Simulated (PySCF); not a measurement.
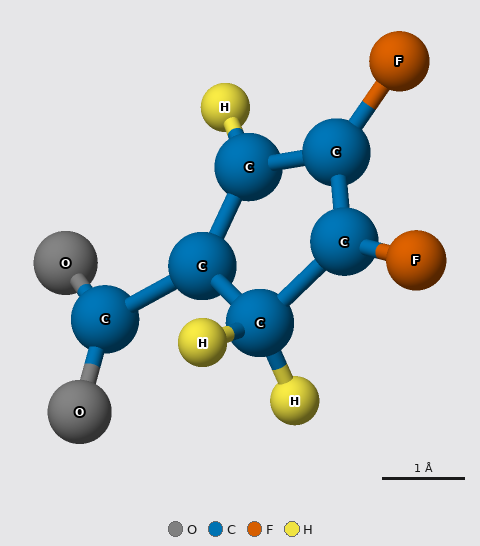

**Figure 1.** The input geometry (ball-and-stick view, seen at a tilt). Bond lengths as drawn: C–C 1.34 to 1.56 Å, C–F 1.35 to 1.36 Å, C–H 1.07 to 1.09 Å and C–O 1.24 Å.

**Run report: C$_{6}$H$_{3}$F$_{2}$O$_{2}$ (charge −1), spin–spin coupling calculation**

C$_{6}$H$_{3}$F$_{2}$O$_{2}$, charge −1, SMILES O=C([O-])C1=CC(F)=C(F)C1, computed with PBE0/6-31G indirect spin-spin coupling, non-relativistic, gas phase (PySCF 2.14.0).

Some settings of this run were made unusual or wrong on purpose. The geometry comes from this level: GFN2-xTB.

**Input**
```
{"job": {"kind": "j", "xc": "PBE0", "basis": "6-31G", "scf": {"max_cycle": 53}}, "charge": -1, "multiplicity": 1}
O      2.620588     1.517454     0.177553
C      2.189114     0.387986    -0.076370
O      2.790664    -0.648085    -0.388360
C      0.641312     0.234656     0.007857
C     -0.278219     1.169434     0.319533
C     -1.590219     0.572191     0.271525
F     -2.733815     1.248871     0.535966
C     -1.484408    -0.720987    -0.068180
F     -2.481679    -1.629292    -0.220646
C     -0.052950    -1.067613    -0.270048
H     -0.089542     2.196337     0.566449
H      0.298984    -1.846410     0.408294
H      0.165783    -1.414056    -1.281301
```

The first line tells a small driver script what to run in PySCF; the rest is the geometry in Å.

Run on 1 CPU thread, shared host.

Run as:
```bash
OMP_NUM_THREADS=1 python <driver script> task.json out
```

**The program's output**
```
final grid: 128992 points
cycle   1  E = -579.4927444955  dE =  2.132e+00  |g| = 1.232e+00  |ddm| = 4.104e+00
cycle   2  E = -577.1868973410  dE =  2.306e+00  |g| = 2.846e+00  |ddm| = 5.310e+00
cycle   3  E = -579.7044955749  dE = -2.518e+00  |g| = 5.759e-01  |ddm| = 4.761e+00
cycle   4  E = -579.8031374977  dE = -9.864e-02  |g| = 1.605e-01  |ddm| = 8.890e-01
cycle   5  E = -579.8066394110  dE = -3.502e-03  |g| = 1.180e-01  |ddm| = 3.639e-01
cycle   6  E = -579.8104601136  dE = -3.821e-03  |g| = 2.598e-02  |ddm| = 1.628e-01
cycle   7  E = -579.8106192649  dE = -1.592e-04  |g| = 7.318e-03  |ddm| = 3.250e-02
cycle   8  E = -579.8106299188  dE = -1.065e-05  |g| = 2.835e-03  |ddm| = 1.182e-02
cycle   9  E = -579.8106313806  dE = -1.462e-06  |g| = 1.408e-03  |ddm| = 4.455e-03
cycle  10  E = -579.8106317190  dE = -3.384e-07  |g| = 6.737e-04  |ddm| = 1.922e-03
cycle  11  E = -579.8106318121  dE = -9.303e-08  |g| = 1.213e-04  |ddm| = 8.910e-04
cycle  12  E = -579.8106318143  dE = -2.214e-09  |g| = 7.293e-05  |ddm| = 2.187e-04
cycle  13  E = -579.8106318156  dE = -1.368e-09  |g| = 1.291e-05  |ddm| = 1.038e-04
cycle  14  E = -579.8106318157  dE = -3.661e-11  |g| = 6.533e-06  |ddm| = 2.135e-05
converged SCF energy = -579.8106318157

Indirect spin-spin couplings (Hz)
  i      j    bonds     total        FC       PSO       DSO        SD
  0 O    6 F    5      1.178     0.186     0.248     0.075     0.669
  0 O    8 F    5     -7.865    -1.720    -3.662     0.113    -2.596
  0 O   11 H    4      0.364     0.233    -0.018     0.149         -
  0 O   12 H    4      0.364     0.233    -0.017     0.149         -
  1 C    6 F    4      1.408     0.980     0.126    -0.150     0.451
  1 C    8 F    4     -2.490    -2.707     0.357    -0.152     0.012
  1 C   10 H    3      3.171     3.190    -0.103     0.085         -
  1 C   11 H    3      0.538     0.507    -0.111     0.142         -
  1 C   12 H    3      0.537     0.505    -0.111     0.143         -
  2 O    6 F    5     -0.378    -1.097     0.420     0.114     0.185
  2 O    8 F    5     -1.323     0.069    -0.635     0.076    -0.834
  2 O   11 H    4     -0.384    -0.309     0.038    -0.114         -
  2 O   12 H    4     -0.385    -0.309     0.038    -0.114         -
  3 C    6 F    3    -16.469   -11.762    -0.664    -0.272    -3.771
  3 C    8 F    3      4.659     7.704    -9.927    -0.241     7.124
  3 C   10 H    2     -8.961    -7.011    -1.683    -0.267         -
  3 C   11 H    2     -6.269    -6.300    -0.090     0.121         -
  3 C   12 H    2     -6.253    -6.284    -0.090     0.121         -
  4 C    6 F    2     22.105    24.038    -5.357    -0.024     3.448
  4 C    8 F    3    -15.038    -7.486    -2.642    -0.313    -4.597
  4 C   10 H    1    173.103   171.676     0.253     1.174         -
  4 C   11 H    3      3.962     4.257     0.000    -0.295         -
  4 C   12 H    3      3.951     4.245     0.001    -0.295         -
  5 C    6 F    1   -260.788  -273.000     6.769     1.251     4.192
  5 C    8 F    2     22.244    34.801   -23.749    -0.034    11.225
  5 C   10 H    2     -2.223    -1.821    -0.298    -0.104         -
  5 C   11 H    3      8.008     8.118     0.114    -0.225         -
  5 C   12 H    3      8.030     8.141     0.114    -0.225         -
  6 F    7 C    2     21.304    33.670   -23.995    -0.027    11.657
  6 F    8 F    3     25.950    15.690   -17.601    -0.116    27.976
  6 F    9 C    3     -1.249     1.772    -3.080    -0.304     0.363
  6 F   10 H    3     -4.334    -3.502    -0.463    -0.107    -0.262
  6 F   11 H    4      8.097     9.286     0.199    -1.250    -0.139
  6 F   12 H    4      8.115     9.307     0.199    -1.251    -0.139
  7 C    8 F    1   -277.443  -289.533    10.939     1.240    -0.089
  7 C   10 H    3      9.815     9.987     0.253    -0.425         -
  7 C   11 H    2     -9.647    -9.628    -0.128     0.109         -
  7 C   12 H    2     -9.667    -9.649    -0.128     0.109         -
  8 F    9 C    2     11.613    14.517    -4.109    -0.019     1.223
  8 F   10 H    4      3.912     5.625    -0.197    -1.475    -0.041
  8 F   11 H    3     -3.696    -4.573     1.068    -0.218     0.028
  8 F   12 H    3     -3.704    -4.581     1.067    -0.221     0.031
  9 C   10 H    3      7.434     7.775     0.121    -0.462         -
  9 C   11 H    1    155.232   153.115     0.923     1.193         -
  9 C   12 H    1    155.210   153.094     0.923     1.194         -
 10 H   11 H    4     -2.577    -1.456     0.621    -1.742         -
 10 H   12 H    4     -2.576    -1.456     0.621    -1.741         -
 11 H   12 H    2    -29.960   -29.637     1.036    -1.358         -
```

**What the run reported**

```csv
quantity,value
outcome,converged
total energy,−579.810632 hartree
HOMO,−1.37 eV
LUMO,3.16 eV
wall time,13 s
peak memory,0.61 GiB
```

**Diagnosis**

Some settings of this run were drawn to be unusual or wrong. It converged; results that depend on the unusual settings are not reference values.

Hardware used: one thread of Intel Xeon Platinum 8488C. The machine was shared with other jobs.
